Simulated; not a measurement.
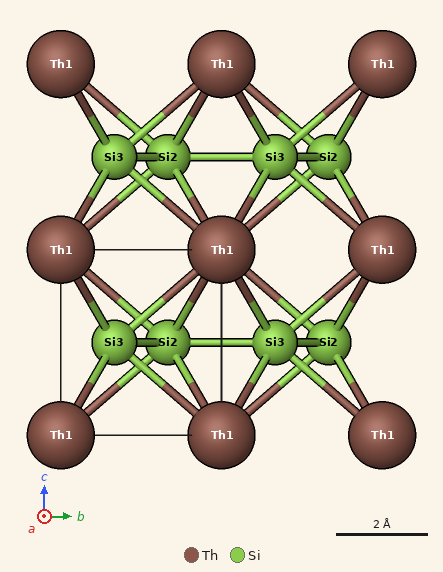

Starting structure of solid ThSi2 (built on the AlB2 type). A ball-and-stick model of the cell of the calculation, repeated 1 × 2 × 2 with one cell outlined, seen along the a axis.

Computed with DFT PBEsol, scalar-relativistic, plane waves, PAW.

Input file:
```yaml
crystal:
  lattice:
    - [4.0973888756, 0.0, 0.0]
    - [-2.0486944378, 3.5484428554, 0.0]
    - [0.0, 0.0, 4.0977642576]
  atoms:
    - { symbol: Th, position: [0.0, 0.0, 0.0] }
    - { symbol: Si, position: [0.3333333333, 0.6666666667, 0.5] }
    - { symbol: Si, position: [0.6666666667, 0.3333333333, 0.5] }
basis:
  ecutwfc: 420
  ecutrho_ratio: 4
kpoints:
  mp_grid: { grid: [10, 10, 8] }
hamiltonian:
  xc: pbesol
scf:
  occupations: { method: gaussian, width: 0.05 }
output:
  forces: true
  stress: true
  eigenvalues: true
relax:
  f_tol: 0.01
  max_steps: 40
  cell: { stress_tol: 0.1, fix: [volume] }
```

**Predict the outcome.**

The atoms keep their places relative to the cell (all moves are under 0.005 Å). The drawn cell changes at constant volume: a = b 4.097 → 4.088 Å (−0.2 %), c 4.098 → 4.116 Å (+0.4 %). Near-neighbour distances that change, for instance: Si2–Si3 2.366 → 2.360 Å. The space group stays P6/mmm (No. 191). The energy falls by 0.3 meV per atom in 1 accepted move (2 points after the start). All forces vanish by symmetry, so only the cell relaxes. The pressure goes from 0.21 to 0.23 GPa. At 1 point the geometry stayed and the basis and grid were re-selected for the new cell (energy shift of less than 0.05 meV per atom at most each time). The run took roughly 23 core-seconds on a shared host.

Step by step:

| step | E − E(0), meV/atom | pressure, GPa | note |
| --- | --- | --- | --- |
| 0 | 0.00 | 0.21 |  |
| 1 | -0.25 | 0.23 |  |
| 2 | -0.26 | 0.23 | same geometry, new basis |

Final geometry:

```
CELL_PARAMETERS angstrom
4.08834 0.00000 0.00000
-2.04417 3.54061 0.00000
0.00000 0.00000 4.11591
ATOMIC_POSITIONS crystal
Th 0.00000 0.00000 0.00000
Si 0.33333 0.66667 0.50000
Si 0.66667 0.33333 0.50000
```
